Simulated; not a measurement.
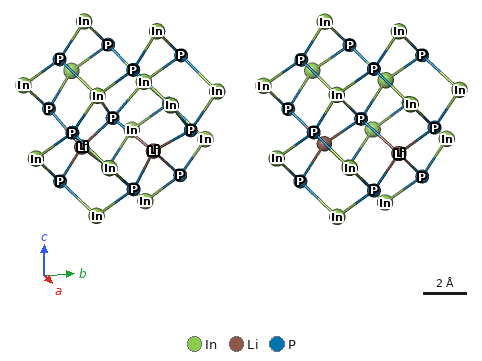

Two geometries of a defect cell of composition In30Li2P32, drawn at one scale. One is the start of a relaxation, the other its converged end. A ball-and-stick model of the atoms within 5.0 Å of the atom that moves most (axes of the cell of the calculation (origin shifted)), seen slightly off an axis.

All numbers below come from DFT, PBEsol, PAW, plane waves. (plane-wave cutoff 420 eV; k-point mesh 1 × 1 × 1; mesh shifted by (0.25, 0.25, 0.25); collinear spin; atoms relaxed in a fixed cell; force threshold 0.03 eV/Å; at most 80 steps)

Q: Which of the two is the end point?

A: The left one is the relaxed one. The atom that moves furthest is a P atom (0.41 Å along [−1 −1 0]). By element the largest moves are P 0.41 Å, Li 0.25 Å, In 0.14 Å. The lattice vectors keep their values. Among the contacts that change: Li–P 2.562 → 2.434 Å, Li–P 2.488 → 2.372 Å, In–P 2.489 → 2.592 Å, Li–P 2.568 → 2.663 Å. Among the angles between lasting bonds that change: P–Li–P 110.2° → 96.0°, In–P–Li 108.2° → 121.7°, In–P–Li 109.5° → 97.8°. After 4 geometry steps the energy has fallen by 0.776 eV per cell of the calculation. Largest force component: 0.97 eV/Å at the start, 0.018 eV/Å at the end. The program noted that the starting moments weren't kept. Cost: 8.5 s on 1 × NVIDIA GB200 with 8 threads of Arm Neoverse-V2, peak memory 2.1 GiB.
